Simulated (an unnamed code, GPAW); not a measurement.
# nonane-1,9-dithiol between two Au chains: relaxation, then transmission at several levels, part 2 of 4

How well does nonane-1,9-dithiol between two Au chains conduct once its atoms have relaxed, and how much do cheaper levels lose?

GPAW 26.7.0 and the unnamed code; unnamed-code plane waves; relaxation of the junction with the lead ends held; PAW set soft_1 (the session's first sound run).

So far: Set-up; Relaxation.

**2. Relaxation (continued)**

The steps of the relaxation (22 of 42):

| step | energy less that of the first step (eV) | largest force component (eV/Å) |
| --- | --- | --- |
| 1 | 0.0000 | 6.3716 |
| 3 | -1.3836 | 0.3337 |
| 5 | -1.6115 | 0.2969 |
| 7 | -1.8422 | 0.2209 |
| 9 | -2.0858 | 0.3553 |
| 11 | -2.2794 | 0.1699 |
| 13 | -2.3555 | 0.1472 |
| 15 | -2.4276 | 0.1250 |
| 17 | -2.4579 | 0.1705 |
| 19 | -2.4847 | 0.1399 |
| 21 | -2.4956 | 0.2538 |
| 22 | -2.5059 | 0.2129 |
| 24 | -2.5175 | 0.1162 |
| 26 | -2.5311 | 0.1054 |
| 28 | -2.5400 | 0.0747 |
| 30 | -2.5404 | 0.1235 |
| 32 | -2.5488 | 0.0456 |
| 34 | -2.5512 | 0.0826 |
| 36 | -2.5533 | 0.0511 |
| 38 | -2.5545 | 0.0316 |
| 40 | -2.5554 | 0.0504 |
| 42 | -2.5560 | 0.0215 |

Relaxation steps 30, 41 were tried and not accepted.

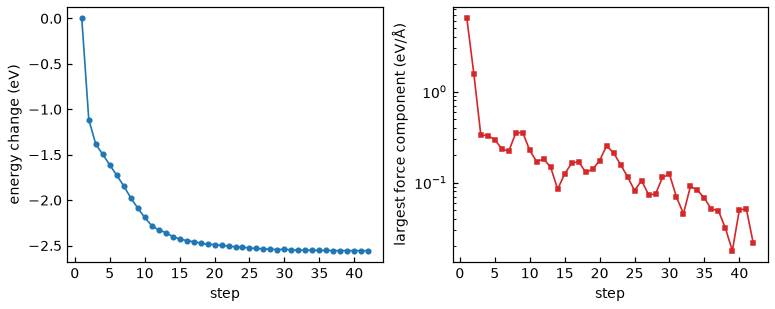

Energy and largest force along the relaxation.

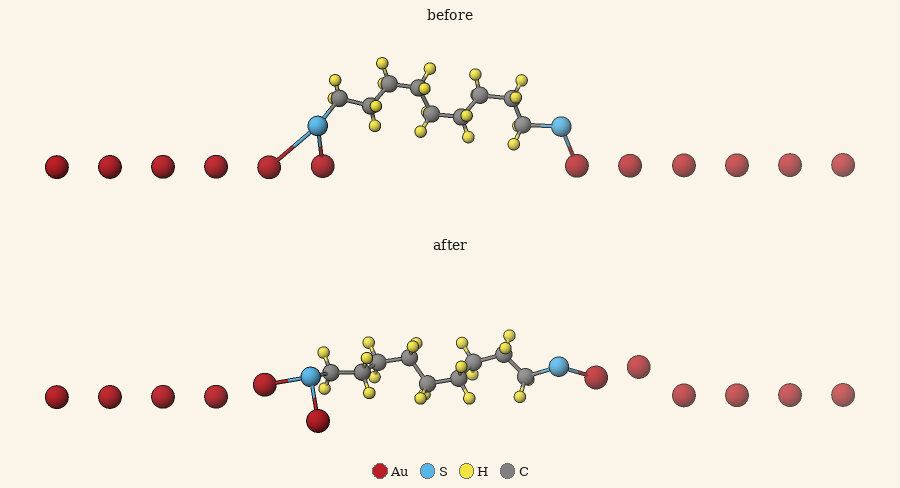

Before and after, at one scale.

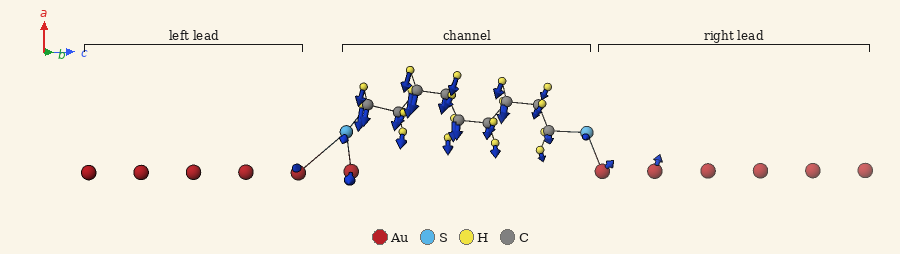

Displacements in the relaxation, scaled; the longest in the cell stands for 3.19 Å.

The atoms that moved most (Å):

| atom | dx | dy | dz | length |
| --- | --- | --- | --- | --- |
| Au6 | -1.157 | 2.875 | -0.737 | 3.186 |
| H15 | -3.074 | -0.114 | -0.434 | 3.106 |
| H9 | -2.900 | 0.508 | -0.545 | 2.994 |
| H14 | -2.395 | -1.150 | -0.464 | 2.697 |
| H21 | -2.518 | 0.352 | -0.185 | 2.549 |
| C16 | -2.345 | -0.416 | -0.477 | 2.429 |
| H27 | -2.394 | -0.064 | -0.185 | 2.402 |
| H20 | -2.170 | -0.846 | -0.517 | 2.386 |

Numbers from this step:

- free energy: -162150.8657 eV
- smearing term TS: 0.4067 eV
- symmetry operations: 1

The relaxation lowered the energy of the cell by 2.56 eV.

**3. Plane-wave reference (PBE)**

A plane-wave run comes first: its basis does not favour the atoms, so it serves as the reference for the orbital bases.

This step: unnamed-code plane waves; Landauer transmission by layers, zero bias; PAW set soft_1 (unnamed code).

input.yaml

```yaml
crystal:
  lattice:
    - [16.4693045743, 0.0, 0.0]
    - [0.0, 10.7369909092, 0.0]
    - [0.0, 0.0, 41.1304889191]
  atoms:
    - { symbol: Au, position: [0.5, 0.5, 0.0316067237] }
    - { symbol: Au, position: [0.5, 0.5, 0.0948201712] }
    - { symbol: Au, position: [0.5, 0.5, 0.1580336186] }
    - { symbol: Au, position: [0.5, 0.5, 0.2212470661] }
    - { symbol: Au, position: [0.5358745469, 0.6144477326, 0.2740250981] }
    - { symbol: Au, position: [0.4306451397, 0.7640823135, 0.3305692159] }
    - { symbol: S, position: [0.5593403637, 0.6960288744, 0.3249624345] }
    - { symbol: H, position: [0.6287303728, 0.5272521369, 0.3481381206] }
    - { symbol: H, position: [0.5227908325, 0.498719638, 0.3506129868] }
    - { symbol: C, position: [0.5699755911, 0.5686645968, 0.3549895725] }
    - { symbol: C, position: [0.57168228, 0.6148297954, 0.3901950546] }
    - { symbol: H, position: [0.6138080693, 0.6941936404, 0.3920741245] }
    - { symbol: H, position: [0.5111653046, 0.6501598331, 0.3968560796] }
    - { symbol: H, position: [0.6568429704, 0.4730417832, 0.4043516209] }
    - { symbol: H, position: [0.5554503647, 0.4341097136, 0.4132037197] }
    - { symbol: C, position: [0.5994102151, 0.5115645414, 0.4137293444] }
    - { symbol: C, position: [0.6133726419, 0.553056518, 0.4491999564] }
    - { symbol: H, position: [0.6466258211, 0.6422946485, 0.449251939] }
    - { symbol: H, position: [0.4945586519, 0.631859022, 0.458817251] }
    - { symbol: H, position: [0.6544521431, 0.4849393485, 0.4605594715] }
    - { symbol: H, position: [0.5049320415, 0.4752741838, 0.4708893734] }
    - { symbol: C, position: [0.5368340785, 0.5656295185, 0.4703235424] }
    - { symbol: C, position: [0.5529522874, 0.6097731768, 0.5054305831] }
    - { symbol: H, position: [0.5876728188, 0.697612622, 0.5045174129] }
    - { symbol: H, position: [0.4943722132, 0.6332710365, 0.5168053511] }
    - { symbol: H, position: [0.6552693407, 0.4888253997, 0.5148726785] }
    - { symbol: H, position: [0.5627526394, 0.4311455114, 0.5299705143] }
    - { symbol: C, position: [0.5988675256, 0.5170251243, 0.5271964072] }
    - { symbol: C, position: [0.6226919288, 0.5683063698, 0.5609817465] }
    - { symbol: H, position: [0.6414040275, 0.6663386681, 0.5583365409] }
    - { symbol: H, position: [0.4981499732, 0.5962907644, 0.5788336164] }
    - { symbol: H, position: [0.6765386186, 0.518534354, 0.5699682031] }
    - { symbol: H, position: [0.5471248858, 0.4630067211, 0.5951118506] }
    - { symbol: C, position: [0.5568207732, 0.5595655555, 0.5873183783] }
    - { symbol: S, position: [0.5866863121, 0.6551193763, 0.6225392089] }
    - { symbol: Au, position: [0.5538022387, 0.5712942345, 0.6708033234] }
    - { symbol: Au, position: [0.5833498476, 0.4710175575, 0.7262825655] }
    - { symbol: Au, position: [0.5, 0.5, 0.7787529339] }
    - { symbol: Au, position: [0.5, 0.5, 0.8419663814] }
    - { symbol: Au, position: [0.5, 0.5, 0.9051798288] }
    - { symbol: Au, position: [0.5, 0.5, 0.9683932763] }
kpoints:
  mp_grid: { grid: [1, 1, 2] }
hamiltonian:
  xc: pbe
  pseudopotentials: { kind: paw, paw: { folder: soft_1 } }
scf:
  occupations: { method: fermi_dirac, width: 0.1 }
output:
  transmission:
    leads: [[0, 1]]
    e_range: [-2, 2]
    de: 0.025
    kmesh: [1, 1]
    reduced_basis: true
  write_potential: true
  write_density: true
  volumetric_format: npy
```

Launch:

```bash
$ dft run input.yaml --threads 4 --pin off --max-ram 8192MiB --backend cpu --events-out ev --progress --plain --runs-dir out
```

Numbers of over 12 decimals in the logs are rounded to 6 here.

The log of the run:

```text
Engine: dft, aarch64-unknown-linux-gnu
Pseudopotentials: kind: paw
Pseudopotential: Au, paw, valence charge 19, recommended cutoff 420 eV (normal), soft_1/Au.paw
Pseudopotential: S, paw, valence charge 6, recommended cutoff 420 eV (normal), soft_1/S.paw
Pseudopotential: H, paw, valence charge 1, recommended cutoff 420 eV (normal), soft_1/H.paw
Pseudopotential: C, paw, valence charge 4, recommended cutoff 420 eV (normal), soft_1/C.paw
Functional definition: PBE
  parameter kappa = 0.804
  parameter beta = 0.066725
  exchange = pbe_x(kappa = kappa, mu = beta*pi^2/3)
  correlation = pbe_c(beta = beta)
Error: memory limit exceeded: the `transmission` phase of `transmission` needs 9.50 GiB against the run's memory maximum of 8.00 GiB; largest carriers: transmission 8.37 GiB, source scf tables 0.75 GiB, unmodelled-tail allowance 0.36 GiB, source scf state 0.02 GiB; the layers of output.transmission grow with the square of the cell's cross-section: a lower cutoff or a narrower output.transmission.e_range takes less, and so, most of all in a narrow cell, does a wider de; where no e_range is typed, a fill by count is planned with a gap of 40 thermal energies
with nothing else changed it takes a maximum of at least 9.50 GiB, with nothing to spare, and 10.45 GiB leaves up to a tenth: --max-ram 10.45GiB where that set the maximum, else more of the term that did, and with no share typed, where 10.45 GiB is over 0.88 of the host's memory or its container's limit, a share of 0.88 or more that holds the maximum too (--max-ram-frac F), where one does; The budget is ten elevenths [...]
`transmission` follows the SCF: where the deck gives it k-points, a mesh or a band count of its own, those are what to reduce (not on a resume, whose deck is fixed)
```

It took 2.8 s on 4 threads of Arm Neoverse V1, shared host; peak memory 0.52 GiB.

The input was rejected at the start.

The program's message: “Error: memory limit exceeded: the `transmission` phase of `transmission` needs 9.50 GiB against the run's memory maximum of 8.00 GiB; largest carriers: transmission 8.37 GiB, source scf tables 0.75 Gi …”

**4. GPAW, dzp**

Localised orbitals split the wire into layers that couple to their neighbours alone, which is what the Green's function method needs; double zeta with polarisation is the usual level for numbers.

This step: GPAW LCAO, PAW setups; Landauer transmission from Green's functions with principal layers (ASE), zero bias (GPAW 26.7.0).

run.py

```python
import json
import numpy as np
from ase import Atoms
from ase.transport.calculators import TransportCalculator
from gpaw import GPAW, FermiDirac
from gpaw.lcao.tools import get_lcao_hamiltonian
from scipy.linalg import eigh

# The junction with lead layers at both ends, along the third cell vector
device = Atoms(
    ['Au', 'Au', 'Au', 'Au', 'Au', 'Au', 'S', 'H', 'H', 'C', 'C', 'H', 'H', 'H', 'H', 'C', 'C', 'H', 'H', 'H', 'H', 'C', 'C', 'H', 'H', 'H', 'H', 'C', 'C', 'H', 'H', 'H', 'H', 'C', 'S', 'Au', 'Au', 'Au', 'Au', 'Au', 'Au'],
    positions=[
        [8.23465, 5.36850, 1.30000],
        [8.23465, 5.36850, 3.90000],
        [8.23465, 5.36850, 6.50000],
        [8.23465, 5.36850, 9.10000],
        [8.82548, 6.59732, 11.27079],
        [7.09243, 8.20394, 13.59647],
        [9.21195, 7.47326, 13.36586],
        [10.35475, 5.66110, 14.31909],
        [8.61000, 5.35475, 14.42088],
        [9.38710, 6.10575, 14.60089],
        [9.41521, 6.60142, 16.04891],
        [10.10899, 7.45355, 16.12620],
        [8.41854, 6.98076, 16.32288],
        [10.81775, 5.07905, 16.63118],
        [9.14788, 4.66103, 16.99527],
        [9.87187, 5.49266, 17.01689],
        [10.10182, 5.93816, 18.47581],
        [10.64948, 6.89631, 18.47795],
        [8.14504, 6.78426, 18.87138],
        [10.77837, 5.20679, 18.94304],
        [8.31588, 5.10301, 19.36791],
        [8.84128, 6.07316, 19.34464],
        [9.10674, 6.54713, 20.78861],
        [9.67856, 7.49026, 20.75105],
        [8.14197, 6.79943, 21.25646],
        [10.79183, 5.24851, 21.17696],
        [9.26814, 4.62921, 21.79795],
        [9.86293, 5.55129, 21.68385],
        [10.25530, 6.10190, 23.07345],
        [10.56348, 7.15447, 22.96465],
        [8.20418, 6.40237, 23.80771],
        [11.14212, 5.56750, 23.44307],
        [9.01077, 4.97130, 24.47724],
        [9.17045, 6.00805, 24.15669],
        [9.66232, 7.03401, 25.60534],
        [9.12074, 6.13398, 27.59047],
        [9.60737, 5.05731, 29.87236],
        [8.23465, 5.36850, 32.03049],
        [8.23465, 5.36850, 34.63049],
        [8.23465, 5.36850, 37.23049],
        [8.23465, 5.36850, 39.83049]],
    cell=[[16.4693, 0.0, 0.0], [0.0, 10.73699, 0.0], [0.0, 0.0, 41.13049]],
    pbc=True)

# One principal layer of the lead: the first 3 atoms of the device
lead = Atoms(
    ['Au', 'Au', 'Au'],
    positions=[
        [8.23465, 5.36850, 1.30000],
        [8.23465, 5.36850, 3.90000],
        [8.23465, 5.36850, 6.50000]],
    cell=[[16.4693, 0.0, 0.0], [0.0, 10.73699, 0.0], [0.0, 0.0, 7.8]],
    pbc=True)

settings = dict(mode='lcao', basis='dzp', xc='PBE', h=0.2,
                occupations=FermiDirac(0.1), maxiter=250,
                mixer=dict(beta=0.1, nmaxold=8, weight=100.0),
                convergence=dict(density=0.0001))
energies = np.arange(-2, 2 + 1e-9, 0.025)
eta = 0.0001
n1, n2 = 1, 1
# k and -k transmit alike, so half of the mesh across the current serves
mesh = [(i, j) for i in range(n1) for j in range(n2) if (i, j) <= (-i % n1, -j % n2)]
weights = np.array([1 if (i, j) == (-i % n1, -j % n2) else 2 for i, j in mesh]) / (n1 * n2)

# [... helper functions left out ...]
fermi_lead = ground_state(lead, (1, 1, 15), 'lead.txt')
fermi_device = ground_state(device, (1, 1, 2), 'device.txt')
# [... loop over the mesh left out, but for ...]
        # Shift the lead onto the potential of the device's first layer
        shift = ((H[:, 0, 0] - H0[:, 0, 0]) / S0[0, 0]).real.mean()
# [...]
kT = 8.617333e-5 * 300
bias = [0.1, 0.2, 0.5, 1.0, 1.5, 2.0]
# [... integrals and printing left out ...]
```

Launch:

```bash
$ OMP_NUM_THREADS=1 OPENBLAS_NUM_THREADS=1 python run.py
```

The log of the run:

```text
basis functions: device 413, principal layer 45
Fermi level: lead -5.2564 eV, device -4.3359 eV; lead shifted by -0.0473 eV
largest coupling past the next layer 2.46e-07 eV, largest misfit of the first layer 0.126 eV
  E-E_F (eV)   T (one spin)  [channel counts left out]
    -2.000    1.4592e-05
    -1.975    2.8905e-05
    -1.950    5.5366e-05
    -1.925    9.6028e-05
    -1.900    1.5214e-04
    -1.875    2.1332e-04
    -1.850    2.2893e-04
    -1.825    1.7017e-04
    -1.800    7.7871e-05
    -1.775    2.5666e-05
    -1.750    7.9657e-06
    -1.725    2.9721e-06
    -1.700    1.7573e-06
    -1.675    1.7619e-06
    -1.650    2.5035e-06
    -1.625    4.5179e-06
[...]
1.825    2.9323e-06
     1.850    3.0364e-06
     1.875    3.1467e-06
     1.900    3.2636e-06
     1.925    3.3877e-06
     1.950    3.5196e-06
     1.975    3.6596e-06
     2.000    3.8086e-06
conductance at 300 K: 5.1746e-07 G0 a cell; thermopower -67.99 uV/K
current from the zero-bias T(E) at 0.1 V: 4.025e-06 uA
current from the zero-bias T(E) at 0.2 V: 8.4268e-06 uA
current from the zero-bias T(E) at 0.5 V: 4.5937e-05 uA
current from the zero-bias T(E) at 1.0 V: 0.00014367 uA
current from the zero-bias T(E) at 1.5 V: 0.00022437 uA
current from the zero-bias T(E) at 2.0 V: 0.00035491 uA
```

Numbers from this step:

```
conductance                                    : 5.17e-7 G₀
largest coupling past the next principal layer : 2.46e-7 eV
largest misfit of the first principal layer    : 0.1262 eV
shift that aligns the lead                     : -0.04733 eV
basis functions of the junction                : 413
basis functions of a principal layer           : 45
transmission at the Fermi level (one spin)     : 5.32e-7
```

One spin. Table of transmission, zone mean by energy, zero at the Fermi level:

| energy (eV) | transmission, zone mean |
| --- | --- |
| -2.000 | 1.5e-5 |
| -1.850 | 2.3e-4 |
| -1.800 | 7.8e-5 |
| -1.600 | 9.5e-6 |
| -1.475 | 8.1e-5 |
| -1.400 | 1.0e-5 |
| -1.200 | 1.3e-4 |
| -1.000 | 8.7e-6 |
| -0.800 | 3.6e-6 |
| -0.600 | 2.8e-6 |
| -0.400 | 3.4e-6 |
| -0.200 | 2.6e-6 |
| 0.000 | 5.3e-7 |
| 0.200 | 1.3e-6 |
| 0.400 | 9.1e-7 |
| 0.600 | 1.2e-6 |
| 0.800 | 1.3e-6 |
| 1.000 | 1.4e-6 |
| 1.200 | 1.5e-6 |
| 1.400 | 1.8e-6 |
| 1.600 | 2.2e-6 |
| 1.800 | 2.8e-6 |
| 2.000 | 3.8e-6 |

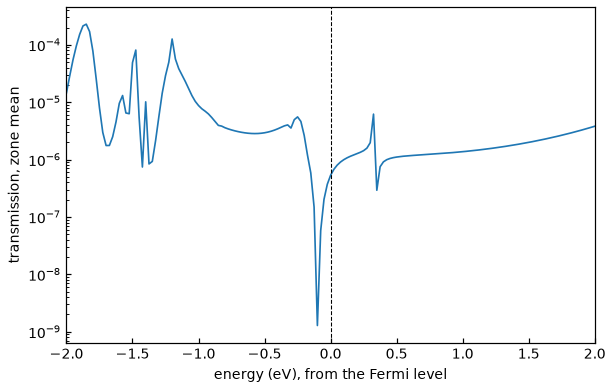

Transmission, zone mean, plotted against energy.

Not self-consistent under bias; the bias window is split evenly. The current through one cell, from the zero-bias transmission by bias:

| bias (V) | current through one cell, from the zero-bias transmission (pA) |
| --- | --- |
| 0.100 | 4.02 |
| 0.200 | 8.43 |
| 0.500 | 45.9 |
| 1.000 | 144 |
| 1.500 | 224 |
| 2.000 | 355 |

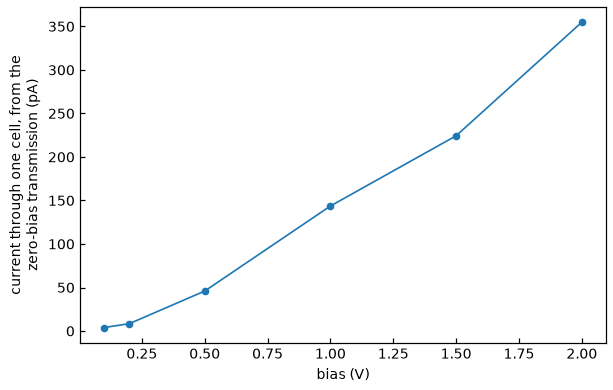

Current through one cell, from the zero-bias transmission, plotted against bias.

Table of transmission of the three most open eigenchannels by energy, zero at the Fermi level:

| energy (eV) | channel 1 | channel 2 | channel 3 |
| --- | --- | --- | --- |
| -2.0000 | 1.4e-5 | 9.4e-7 | 4.4e-9 |
| -1.7500 | 7.9e-6 | 5.5e-8 | 2.3e-11 |
| -1.5000 | 4.9e-5 | 3.4e-8 | 3.0e-9 |
| -1.2500 | 2.9e-5 | 4.1e-7 | 1.1e-8 |
| -1.0000 | 8.7e-6 | 5.4e-8 | 2.9e-9 |
| -0.7500 | 3.3e-6 | 5.9e-9 | 2.4e-10 |
| -0.5000 | 2.9e-6 | 2.5e-9 | 3.4e-11 |
| -0.2500 | 5.5e-6 | 3.7e-9 | 0 |
| 0.0000 | 5.3e-7 | 0 | 0 |
| 0.2500 | 1.4e-6 | 0 | 0 |
| 0.5000 | 1.1e-6 | 0 | 0 |
| 0.7500 | 1.2e-6 | 0 | 0 |
| 1.0000 | 1.4e-6 | 0 | 0 |
| 1.2500 | 1.6e-6 | 0 | 0 |
| 1.5000 | 2.0e-6 | 0 | 0 |
| 1.7500 | 2.7e-6 | 0 | 0 |
| 2.0000 | 3.8e-6 | 0 | 0 |

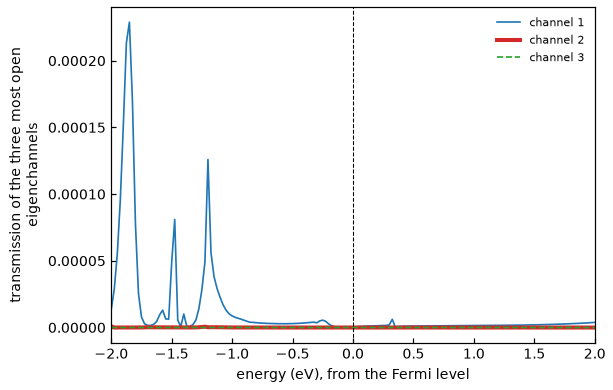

Transmission of the three most open eigenchannels, plotted against energy.

At -0.1 eV T drops to or jumps from 1.3e-9 where the lead's channel count changes: a band edge of the lead lies in the thermal window, and enters the average. Couplings past the next layer reach 2.5e-7 eV, small enough to drop; the matrix elements of the cell's first layer differ from the bulk lead's by up to 0.13 eV. That layer keeps its own values in the calculation, and only beyond it is the lead taken as perfect. The Fermi levels of lead and junction count from different zeros of potential, one for each periodic cell; with both set to zero, the small remaining shift is what aligns them. Without spin-orbit coupling, which is large for these atoms, channel counts and T are those of the scalar-relativistic bands. By hand: G = 5.17e-7 × 77.48 μS = 4.0e-5 μS, a resistance of 2.5e7 kΩ; at 0.1 V a linear junction would pass 4.0e-6 μA, and the integral over the bias window gives 4.0e-6 μA.

(Part 2 of 4 ends here.)

[Logs are printed without paths, hosts, clocks, repeated set-up lines and the standing remarks that a program may print on its own settings, such as how far it seeks lower states.]

[Hosts, paths, dates, database ids (printed as entryN), source tags and the programs' standing remarks are cut or masked in the printed files.]
